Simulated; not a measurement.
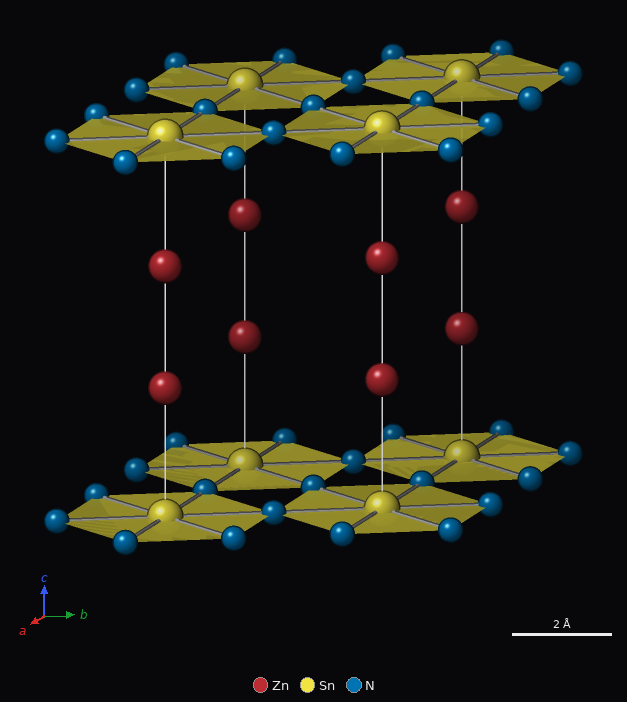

**Figure 1.** The input geometry (polyhedral view of the cell of the calculation, seen slightly off an axis; polyhedra are completed across the faces of the cell).

**Single-point calculation of Zn$_{2}$SnN$_{3}$**

System: Zn$_{2}$SnN$_{3}$ (P6/mmm, 6 atoms in the cell).
Method: DFT, PBE, plane waves, PAW, no spin polarisation.

The structure was made by a generator, so it may or may not be a known phase.

**Input**
```yaml
crystal:
  lattice:
    - [4.4459413517, 0.0, 0.0]
    - [-2.2229706758, 3.8502981543, 0.0]
    - [0.0, 0.0, 7.9525351756]
  atoms:
    - { symbol: Zn, position: [0.0, 0.0, 0.3396153614] }
    - { symbol: Zn, position: [0.0, 0.0, 0.6603846386] }
    - { symbol: Sn, position: [0.0, 0.0, 0.0] }
    - { symbol: "N", position: [0.5, 0.0, 0.0] }
    - { symbol: "N", position: [0.0, 0.5, 0.0] }
    - { symbol: "N", position: [0.5, 0.5, 0.0] }
basis:
  ecutwfc: "18.4 Ry"
kpoints:
  mp_grid: { grid: [8, 8, 4] }
hamiltonian:
  xc: pbe
scf:
  occupations: { method: gaussian, width: 0.1 }
  mixing: { preconditioner: ldos }
output:
  forces: true
  eigenvalues: true
  stress: true
```

Run on 1 thread of Intel Xeon @ 2.50GHz (Skylake/Cascade Lake), 189 GiB of memory available, shared host.

Command:
```bash
dft run input.yaml --threads 1 --pin off --max-ram 2560MiB --backend cpu --events-out ev --progress --plain --runs-dir out
```

**The program's output**
```
Warning: basis.ecutwfc = 250.34475346308957 eV is below the records' recommended 420 eV, and the density's cutoff is lower with it unless basis.ecutrho_ratio is high enough to keep the records' density cutoff: compare with a run at a higher cutoff
Engine: dft, x86_64-unknown-linux-gnu
Pseudopotentials: kind: paw
Pseudopotential: Zn, paw, valence charge 12, recommended cutoff 420 eV (normal), Zn.paw
Pseudopotential: Sn, paw, valence charge 14, recommended cutoff 420 eV (normal), Sn.paw
Pseudopotential: N, paw, valence charge 5, recommended cutoff 420 eV (normal), N.paw
Functional definition: PBE
  parameter kappa = 0.804
  parameter beta = 0.06672455060314922
  exchange = pbe_x(kappa = kappa, mu = beta*pi^2/3)
  correlation = pbe_c(beta = beta)
Crystal: 6 atoms, lattice volume = 136.133 Å³
Basis set: ecut = 250.34475346308957 eV, 1221 PW (Γ), exchange–correlation on 48×48×90 points (8 copies of the dense FFT grid, shifted against one another)
Bands: 33, of which v1, the nominal top of the filled ones, is band 27 counted from 1 (26 counted from 0)
Symmetry: 24 space group operations
Space group: P6/mmm (ITA 191), of the structure as read, at distance tolerance 5.1e-5 Å
k-points: 30 of 256
Non-local potential: Zn, projectors of the file, l = 0: 2, l = 1: 2, l = 2: 3, l = 3: 1
Non-local potential: Sn, projectors of the file, l = 0: 2, l = 1: 2, l = 2: 2, l = 3: 2
Non-local potential: N, projectors of the file, l = 0: 2, l = 1: 2, l = 2: 1
PAW form: soft (Blöchl's): semilocal exchange-correlation on the pseudo side does not see the compensation charge
PAW one-centre angular grid: Zn, 590 points (default); XC on 64 Gauss nodes
PAW one-centre angular grid: Sn, 590 points (default); XC on 64 Gauss nodes
PAW one-centre angular grid: N, 110 points (default); XC on 64 Gauss nodes
Initial density: superposition of atomic densities (neutral atoms: chi_scale 0, normalization atom), corrected by the library's trained network
Initial wavefunctions: pseudopotential atomic-orbital guess
Functional: x = pbe(κ = 0.804, μ = 0.2195149727645171), c = pbe(β = 0.06672455060314922)
SCF iter   1: F=—  HF=-13796.895060 eV  |F-HF|=—  |Δ(HF+E_count)|=         —  Δρ=2.44e-2  dr2=7.60e-1  ethr=1.77e-3  ⟨swp⟩=5.9  Hψ=4277  notcnv=0
SCF iter   2: F=—  HF=-13797.051968 eV  |F-HF|=—  |Δ(HF+E_count)|=   1.57e-1  Δρ=3.67e-2  dr2=1.12e0  ethr=1.43e-3  ⟨swp⟩=2.8  Hψ=2438  notcnv=0  defer=39
SCF iter   3: F=—  HF=-13796.519465 eV  |F-HF|=—  |Δ(HF+E_count)|=   5.33e-1  Δρ=7.21e-3  dr2=3.96e-2  ethr=1.43e-3  ⟨swp⟩=2.0  Hψ=1929  notcnv=0  defer=37
SCF iter   4: F=—  HF=-13796.502307 eV  |F-HF|=—  |Δ(HF+E_count)|=   1.72e-2  Δρ=1.17e-3  dr2=1.95e-3  ethr=7.47e-5  ⟨swp⟩=2.0  Hψ=1631  notcnv=0  defer=37
SCF iter   5: F=—  HF=-13796.503642 eV  |F-HF|=—  |Δ(HF+E_count)|=   1.33e-3  Δρ=5.03e-4  dr2=4.28e-4  ethr=3.69e-6  ⟨swp⟩=3.0  Hψ=2122  notcnv=0  defer=37
SCF iter   6: F=—  HF=-13796.503761 eV  |F-HF|=—  |Δ(HF+E_count)|=   1.19e-4  Δρ=1.44e-4  dr2=3.27e-5  ethr=8.07e-7  ⟨swp⟩=2.4  Hψ=1666  notcnv=0  defer=37
SCF iter   7: F=—  HF=-13796.503618 eV  |F-HF|=—  |Δ(HF+E_count)|=   1.43e-4  Δρ=1.90e-5  dr2=4.49e-7  ethr=6.16e-8  ⟨swp⟩=2.0  Hψ=1728  notcnv=0  defer=37
SCF iter   8: F=-13796.503618 eV  HF=-13796.503618 eV  |F-HF|=1.49e-8  |Δ(HF+E_count)|=   1.58e-7  Δρ=6.51e-6  dr2=7.34e-8  ethr=1.89e-10  ⟨swp⟩=9.6  Hψ=4387  notcnv=0
SCF 1 converged in 8 iterations: F = -13796.503618 eV  dr2 = 7.34e-8
  greatest PAW one-centre occupation: 1.002 electrons in one spin orbital (limit 2), on the Sn atom at site 2 (counted from 0), in its partial waves of l = 2
```

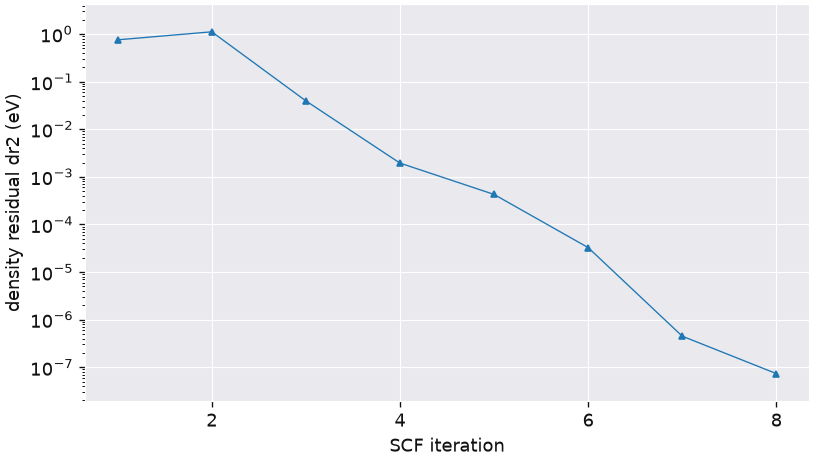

**Figure 2.** Convergence of the self-consistent field: density residual dr2 against the SCF iteration. The residual falls almost steadily, with no more than small rises.

```
SCF converged after 8 iterations
Free energy (F): -13796.503618 eV
Harris-Foulkes:  -13796.503618 eV  (|F-HF|=1.49e-8)
Internal energy: -13796.477238 eV  (E = F + TS)
E sigma→0 (E₀):  -13796.490428 eV
Entropy (-TS):   -0.026380 eV (-4.397 meV/atom)
Fermi energy:    4.061910 eV
--- Per-component energies (eV) ---
  E_band       = -286.361882
  E_kinetic    = 826.764314
  E_local      = -7013.619290  (includes V_loc(G=0)·N_el)
  E_nonlocal   = 1352.688835
  E_hartree    = 3113.044320
  E_xc         = -828.514309
  E_vxc        = -416.981366  (∫ρ·V_xc dr)
  E_paw        = -8195.057535  (= ΣΔE_a)
  E_vpaw       = -1261.215462  (= ΣTr[D̂ρ^β])
  E_aug_tail   = -0.082178  (compensation charges beyond the density's cutoff)
  E_ewald      = -3051.701394
  E_smearing   = -0.026380  (= −TS)
  E_closure    = 0.000000  (closes the sum)
  Σ components = -13796.503618   (vs F -13796.503618, Δ=0.00e0)
--- Forces (eV/Å), atoms counted from 1 ---
  atom   1  Zn    -0.00000000     0.00000000     0.08725855
  atom   2  Zn     0.00000000     0.00000000    -0.08725855
  atom   3  Sn     0.00000000    -0.00000000     0.00000000
  atom   4  N      0.00000000    -0.00000000     0.00000000
  atom   5  N      0.00000000     0.00000000    -0.00000000
  atom   6  N     -0.00000000     0.00000000     0.00000000
  max |Σ_I F_I| component: 2.49e-29 eV/Å
--- Stress (GPa, compression-positive) ---
        1.862713       0.000000      -0.000000
        0.000000       1.862713      -0.000000
       -0.000000      -0.000000       0.290206
  P = ⅓ Tr σ = 1.3385 GPa (13.385 kbar)
--- Band table (eV; the first three rows and the last of 30) ---
  k-point 0: bands = ["-17.4989", "-17.3354", "-17.3354", "-17.2543", "-17.2543", "-12.3587", "-7.3380", "-7.3380", "-4.1064", "-3.8354", "-3.8354", "-3.7110", "-3.7110", "-3.6331", "-3.6331", "-3.5663", "-3.5615", "-3.5615", "-1.8072", "-1.8072", "-1.4082", "-0.9534", "-0.8277", "1.3462", "3.3243", "4.0874", "4.0874", "5.2479", "7.4622", "7.4622", "7.8464", "8.4413", "8.4413"]
  k-point 1: bands = ["-17.4909", "-17.3415", "-17.3415", "-17.2500", "-17.2500", "-12.3576", "-7.3387", "-7.3387", "-4.1073", "-3.8236", "-3.8236", "-3.7166", "-3.7166", "-3.6519", "-3.6519", "-3.5577", "-3.5577", "-3.5385", "-1.8072", "-1.8072", "-1.4383", "-1.2833", "-0.3050", "1.1089", "3.6598", "4.1327", "4.1327", "5.2190", "6.4505", "7.4835", "7.4835", "8.3584", "8.3584"]
  k-point 2: bands = ["-17.4951", "-17.3419", "-17.3419", "-17.2523", "-17.2523", "-12.3566", "-7.3388", "-7.3388", "-4.1325", "-3.8115", "-3.8115", "-3.7192", "-3.7192", "-3.6498", "-3.6498", "-3.5805", "-3.5805", "-3.5374", "-1.8034", "-1.8034", "-1.4459", "-1.4149", "0.1266", "0.7746", "4.0727", "4.0727", "4.1404", "5.2052", "5.5843", "7.5023", "7.5023", "8.2859", "8.2859"]
  k-point 29: bands = ["-17.4214", "-17.3081", "-17.2915", "-17.2625", "-17.2588", "-10.7162", "-10.1776", "-8.7364", "-4.1116", "-3.8456", "-3.8361", "-3.7015", "-3.6966", "-3.6668", "-3.6603", "-3.6423", "-3.5547", "-3.5540", "-2.7456", "0.0730", "0.6739", "1.6910", "1.8715", "2.2797", "3.0101", "3.2516", "3.6818", "4.4084", "5.3566", "5.4765", "6.0998", "6.3481", "7.1870"]
```

**Key numbers**

```csv
quantity,value
outcome,converged
space group (tolerance 0.01 Å),P6/mmm (191)
electrons treated,53
free energy,−13796.5036 eV
Fermi energy,4.062 eV
gap on the k-point mesh,none (metallic)
pressure,1.34 GPa
largest force (length of the vector),0.087 eV/Å
wall time,8 s
peak memory,0.38 GiB
```

**Remarks**

Settings chosen away from the usual ones: basis.ecutwfc set to 18.4 Ry (from 420); kpoints.mp_grid.grid set to [8, 8, 4] (from [12, 12, 6]); scf.mixing.preconditioner set to ldos. These settings are looser than, or depart from, a standard set-up, so the numbers are not reference values for this system. Warnings of the run: the cutoff is below the recommended one. The cell holds an odd number of electrons but the run has no spin polarisation, so it comes out as a metal.
